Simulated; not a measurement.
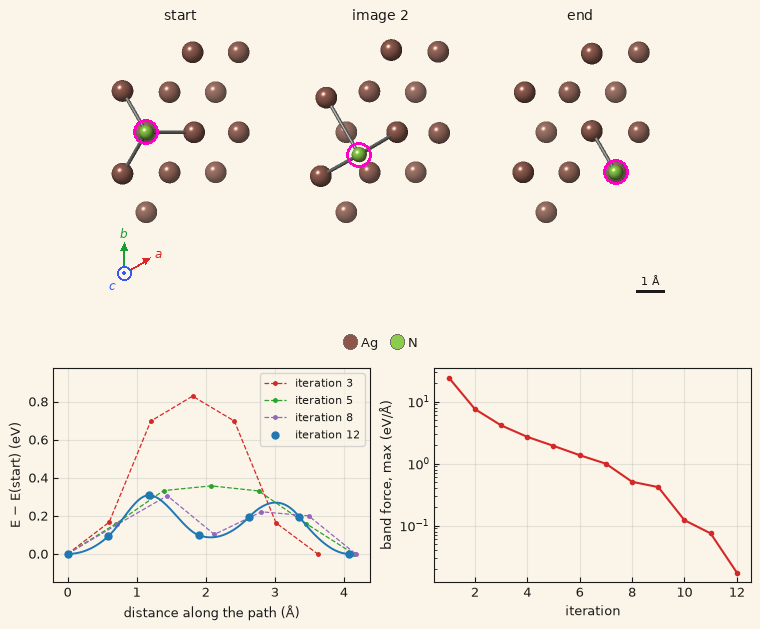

A nudged-elastic-band calculation for N on Ag(111) (13 atoms in the cell). Images are numbered from 0 (start) to 6 (end). The plot follows the band through its iterations. A ball-and-stick model of the simulation cell, with the vacuum cut short (origin moved), seen along the c axis. The moving atom is ringed, with any periodic copies. Bonds to atoms that aren't drawn are left out.

Computed with DFT PBE, scalar-relativistic, plane waves, PAW. Run with plane-wave cutoff 420 eV; k-point mesh 3 × 3 × 1; Fermi-Dirac smearing 0.05 eV; 4 atoms held fixed; 5 movable images; climbing image; force threshold 0.05 eV/Å; iteration limit 66; spring constant 2.0 eV/Å²; starting path by straight interpolation.

### Judge this run.

The run is converged, with reservations. The band converged in 12 iterations. The largest component of the band force went from 25 to 0.017 eV/Å. The climbing image converged on the top of the path. A check of its curvatures found one unstable direction (−1.9 eV/Å²), as a transition state must have. The first iteration put the highest image at 6.27 eV. The two ends have the same energy, and the highest point, image 2, lies 0.31 eV above the start. The profile has 2 maxima (images 2, 5) with a dip at image 3 (+0.10 eV), so the process runs in steps.

Limits of the set-up: the cell has an odd number of electrons but was run without spin polarisation; the periodic images lie only 5.8 Å apart, so the values are limited by the cell's size.

Cost: 12 min on 4 threads of Intel(R) Xeon(R) Platinum 8488C (Sapphire Rapids), on a shared host, peak memory 3.3 GiB.

PAW datasets: the set soft_1.
